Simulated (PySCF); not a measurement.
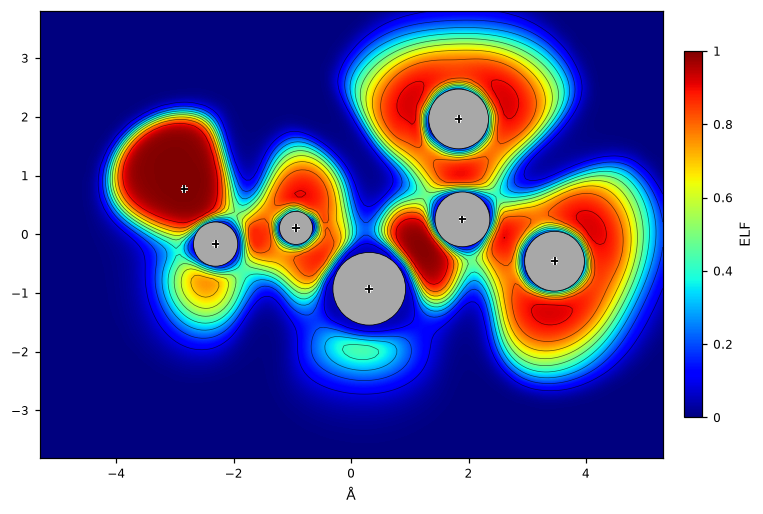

The electron localisation function on a plane through atoms (crosses mark nuclei in the plane; grey discs cover the cores).

All numbers below come from PBE0/pcSseg-1, SCF density, gas phase, non-relativistic in PySCF 2.14.0.

Candidates:
A. CH5BCl2OSi (SMILES CO[SiH2]B(Cl)Cl)
B. C4H12S4Si (SMILES CS[Si](SC)(SC)SC)
C. C6H8F3P (SMILES C#CCP(CC)C(F)(F)F)

Which system is this?

Candidate A: CH5BCl2OSi on the plane of atoms C1, O2 and Si3, which holds C, O, Si, B, Cl and H. C–O (1.40 Å): the ELF peaks at about 0.85 between the atoms; a shared but strongly polarised pair. Si–O (1.62 Å): the ELF peaks at about 0.85 between the atoms (a short, strongly polar bond).

Timing: 3 timed runs behind this (PBE0/pcSseg-1 NMR shielding; inputs of 11 to 21 atoms) took 15 to 48 s of wall time each, on 1 to 2 threads of Arm Neoverse V2 or Intel Xeon Platinum 8488C. The hosts were shared, so the times are rough.
